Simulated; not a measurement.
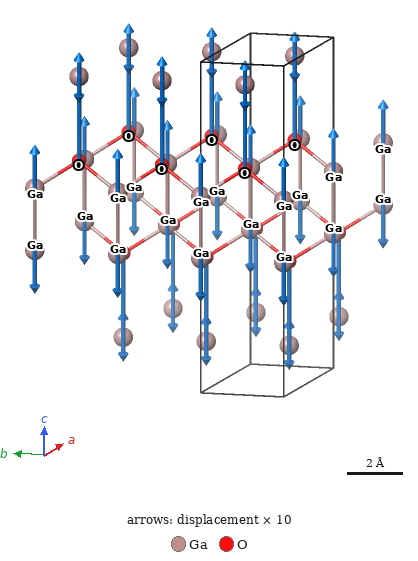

This is a relaxation of a crystal of Ga2O (a generated structure, set up in P-3m1). The starting structure is drawn; blue arrows show the displacements (the part carried along by the change of the cell is left out), magnified 10 times.

A ball-and-stick model of the cell of the calculation, repeated 2 × 3 × 1 with one cell outlined, seen from a free direction.

Case: relaxed at 8 GPa.

Level of theory: DFT PBE, scalar-relativistic, plane waves, PAW.

The input:
```yaml
crystal:
  lattice:
    - [3.0552007146, 0.0, 0.0]
    - [-1.5276003573, 2.6458814325, 0.0]
    - [0.0, 0.0, 13.39748682]
  atoms:
    - { symbol: Ga, position: [0.0, 0.0, 0.4059439932] }
    - { symbol: Ga, position: [0.0, 0.0, 0.5940560068] }
    - { symbol: Ga, position: [0.6666666667, 0.3333333333, 0.0937134107] }
    - { symbol: Ga, position: [0.3333333333, 0.6666666667, 0.9062865893] }
    - { symbol: O, position: [0.6666666667, 0.3333333333, 0.3481275516] }
    - { symbol: O, position: [0.3333333333, 0.6666666667, 0.6518724484] }
basis:
  ecutwfc: 420
kpoints:
  mp_grid: { grid: [12, 12, 4] }
hamiltonian:
  xc: pbe
scf:
  occupations: { method: fermi_dirac, width: 0.15 }
output:
  forces: true
  stress: true
  eigenvalues: true
  write_density: true
  write_potential: true
  elf: true
  volumetric_format: npy
relax:
  adjacent_minimum: "off"
  f_tol: 0.001
  max_steps: 60
  cell: { stress_tol: 0.02, p_target: 8.0 }
```

Run as
```bash
dft run input.yaml --threads 2 --pin off --max-ram 6144MiB --backend cpu --events-out ev --progress --plain --runs-dir out
```

Q: Which element moves most?

A: Oxygen: up to 0.44 Å, against 0.18 Å for gallium.

Q: Describe the change and its energy.

A: Over 11 accepted moves (13 points after the start) the energy rises by 0.336 eV per cell of the calculation. With the target pressure of 8 GPa, the enthalpy E + pV changes by −0.789 eV per cell of the calculation. Pressure: 0.00 GPa at the start and 7.99 GPa at the end. At 2 points the geometry stayed and the basis and grid were re-selected for the new cell (energy shift of 15.2 meV per cell of the calculation at most each time). The largest moves relative to the cell, 0.44 Å, are those of O5 and O6. O5 goes along −c. By element the largest moves are O 0.44 Å, Ga 0.18 Å. Cell: a = b 3.055 → 2.982 Å (−2.4 %), c 13.397 → 11.136 Å (−16.9 %). Volume −20.8 %. Some distances before and after: Ga3–O5 3.409 → 2.284 Å, Ga1–Ga2 2.520 → 2.448 Å, Ga1–O5 1.927 → 1.947 Å. New near contacts form: Ga3–O5 (3.41 → 2.28 Å), Ga4–O6 (3.41 → 2.28 Å). Bond angles that change, for instance: O6–Ga2–O6 104.9° → 100.0°, Ga2–O6–Ga2 104.9° → 100.0°, Ga1–Ga2–O6 113.7° → 117.8°. The space group stays P-3m1 (No. 164).

Limits of the set-up: without a dispersion correction the spacing of layers or molecules that only dispersion holds together is unreliable.

Run time: the PBE cell relaxation behind this (6 atoms in its input) took 1.8 min of wall time on 2 threads of virtual AMD Turin (Zen 5), with a peak memory of 0.61 GiB. The host was shared, and the program was a development build.
